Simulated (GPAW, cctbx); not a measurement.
# Where the spherical-atom model fails for MnO₂

MnO₂, trigonal, space group P3̄m1 (No. 164), a = 2.894 Å and c = 5.313 Å. X-ray intensities were simulated from a density by PBE in GPAW (a 550 eV cutoff and 7 × 7 × 4 k-points), with known thermal motion and noise (60,000 counts for the strongest reflection, and 1.5 % on top), and then refined in cctbx with spherical atoms, as is usual. The goodness of fit tells how far the misfit exceeds the noise, for three ranges of the data; d is the spacing of the reflecting planes.

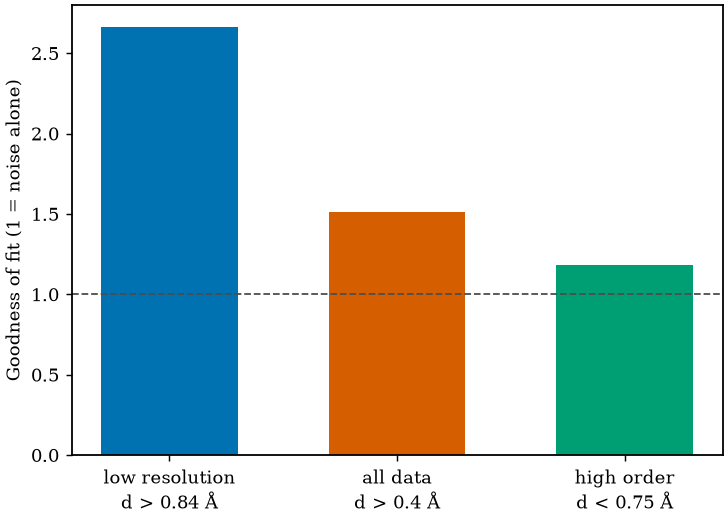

With the low-resolution data alone the goodness of fit is 2.7, with the high-order data 1.2. Electrons moved by bonding scatter mostly to low angles, and spherical atoms can't follow them there. In all three fits the displacement parameters stay within 5 % or three standard uncertainties of the true ones.

The run says nothing on whether this crystal structure is the stable one.

What the underlying runs cost (MnO2), on shared hosts:

| program | run | level | atoms | k-mesh | cutoff | hardware | runs | wall time |
| --- | --- | --- | --- | --- | --- | --- | --- | --- |
| GPAW | SCF and density | PBE, spin-polarised | 3 | 7×7×4 | 550 eV | 4 MPI ranks of Arm Neoverse V2 | 1 | 8.7 s |
| cctbx | simulated reflections | – | – | – | – | 1 thread of Arm Neoverse V2 | 1 | 0.23 s |
| cctbx | refinement | – | – | – | – | 1 thread of Arm Neoverse V2 | 3 | 0.35 to 0.4 s each |

Each time is that of one step. Some steps read the files of earlier runs, which need not all be listed here.
